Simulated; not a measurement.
## Phonon calculation of Mg₃Cd₂S₅

System: Mg₃Cd₂S₅ (I-4m2, 10 atoms in the cell).
Method: DFT PBE, scalar-relativistic, plane waves, PAW.

The structure was made by a generator, so it may or may not be a known phase.

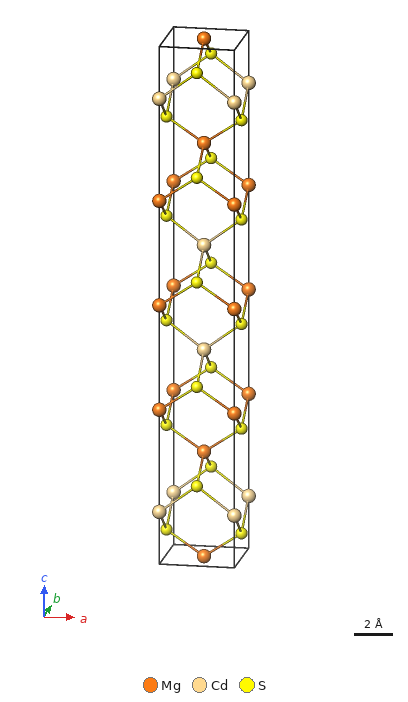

Fig. 1: The structure as given in the input (ball-and-stick view of the cell 2 times as large as that of the calculation, set on its symmetry axes, seen slightly off an axis). An atom can appear more than once, as a periodic image.

**Input file**
```yaml
crystal:
  lattice:
    - [-2.0506898453, 2.0506898453, 14.4008196384]
    - [2.0506898453, -2.0506898453, 14.4008196384]
    - [2.0506898453, 2.0506898453, -14.4008196384]
  atoms:
    - { symbol: Mg, position: [0.7017979244, 0.7017979244, 0.0] }
    - { symbol: Mg, position: [0.2982020756, 0.2982020756, 0.0] }
    - { symbol: Mg, position: [0.5, 0.5, 0.0] }
    - { symbol: Cd, position: [0.8990796986, 0.8990796986, 0.0] }
    - { symbol: Cd, position: [0.1009203014, 0.1009203014, 0.0] }
    - { symbol: S, position: [0.3459487075, 0.8459487075, 0.5] }
    - { symbol: S, position: [0.9522334853, 0.4522334853, 0.5] }
    - { symbol: S, position: [0.5477665147, 0.0477665147, 0.5] }
    - { symbol: S, position: [0.1540512925, 0.6540512925, 0.5] }
    - { symbol: S, position: [0.75, 0.25, 0.5] }
basis:
  ecutwfc: 420
kpoints:
  mp_grid: { grid: [10, 10, 10] }
hamiltonian:
  xc: pbe
scf:
  occupations: { method: fixed }
output:
  eigenvalues: true
phonons:
  method: dfpt
  dielectric: true
  rigid_motions: translations
  eigenvectors: true
```

Run on 4 threads of Intel Xeon (Granite Rapids), 64 GiB of memory available, shared host.

Command:
```bash
dft run input.yaml --threads 4 --pin off --max-ram 8192MiB --backend cpu --events-out ev --progress --plain --runs-dir out
```

**The program's output**
```
Engine: dft, x86_64-unknown-linux-gnu
Pseudopotentials: kind: paw
Pseudopotential: Mg, paw, valence charge 10, recommended cutoff 420 eV (normal), Mg.paw
Pseudopotential: Cd, paw, valence charge 20, recommended cutoff 420 eV (normal), Cd.paw
Pseudopotential: S, paw, valence charge 6, recommended cutoff 420 eV (normal), S.paw
Functional definition: PBE
  parameter kappa = 0.804
  parameter beta = 0.06672455060314922
  exchange = pbe_x(kappa = kappa, mu = beta*pi^2/3)
  correlation = pbe_c(beta = beta)
Error: memory limit exceeded: the `dfpt response` phase of `zone-centre response` needs 13.39 GiB against the run's memory maximum of 8.00 GiB; largest carriers: field vectors 5.33 GiB, scf state 2.14 GiB, retained responses 1.83 GiB, fixed right-hand sides 1.78 GiB, response scratch 0.60 GiB; this run sums exchange and correlation at basis.xc_grid: 2, the cube of that many points for each of the dense grid. On files that bring a core charge, response scratch and ion tables hold fields on all of them; on others response scratch grows little with them; f_xc linearisation point stands on all of them where there is room: a lower basis.xc_grid, in every deck of a series, takes less, down to 1, the dense grid itself (not on a resume, whose deck is fixed; beside a core charge retained responses take more at 1), and moves the response's figures (dielectric, § Limitations, phonons.method, § Limitations, and basis.xc_grid in the input reference give some figures); where the plan of --dry-run lists this phase it prices a typed number (where the key is left out runs that use forces, runs that use the stress, dielectric runs by a finite field, finite-displacement phonons, runs of phonons.displacement_patterns under a GGA or a meta-GGA, phonons by method: dfpt, dielectric runs by the response, runs on support functions, runs on PAW files under a meta-GGA or a hybrid on one, runs at kind: all_electron or under a hybrid on a GGA, runs under a text's formulas of a gradient, and runs on PAW files that evaluate rPW86 or Becke's exchange or LYP's correlation can take a finer level, which can go by the root key accuracy; a number is taken as typed); with basis.ecutrho_ratio left out a phonons.method: dfpt run under a GGA can take a denser grid at level 1, and more memory; wavefunction blocks cannot be spilled: a `phonons` calculation is not among those that spill (`scf`, `evaluate`, and `md` and `relax` at a fixed cell)
with nothing else changed it takes a maximum of at least 13.40 GiB, with nothing to spare, and 14.74 GiB leaves up to a tenth: --max-ram 14.74GiB where that set the maximum, else more of the term that did, and with no share typed, where 14.74 GiB is over 0.88 of the host's memory or its container's limit, a share of 0.88 or more that holds the maximum too (--max-ram-frac F), where one does; The budget is ten elevenths of this run's memory maximum, which was set by `override`, `--max-ram`. Only more of that lifts it, as far as the next of its terms, where there is one: `probe`, the memory found free on the host or within its container's limit (plus what this process already holds); `hard-limit-fraction`, `--max-ram-frac`'s share of the host's memory or its container's limit, at most the whole. Or run on fewer --threads (every phase holds memory for each worker), or reduce the deck (k-points, bands, cutoff, basis.xc_grid; a resume cannot: its deck is fixed); --dry-run prints the memory plan (there is none under scf.eigensolver.kind: dense, nor of a phonons: deck that is refused for the q-mesh of its integrals; under relax.cell it leaves out what runs after the relaxation; the manual's page Python interface lists what else it leaves out, under The engine at run.memory_plan())
```

**Outcome**

```tsv
quantity	value
outcome	refused by the program
space group (tolerance 0.01 Å)	I-4m2 (119)
```

**Diagnosis**

The program refused the input: “memory limit exceeded: the `dfpt response` phase of `zone-centre response` needs 13.39 GiB against the run's memory maximum of 8.00 GiB; largest carriers: field vectors 5.33 GiB, scf state 2.14 GiB, retained responses 1.83 GiB, fixed right-hand sides 1.78 GiB, response scratch 0.60 GiB; this run sums exchange and correlation at basis.xc_grid: 2, the cube of that many points for each of the dense grid …”

The PBE phonon run behind this lasted 4.4 s of wall time on 4 threads of Intel Xeon 6975P-C (Granite Rapids). The machine was shared, and the program was a development build.
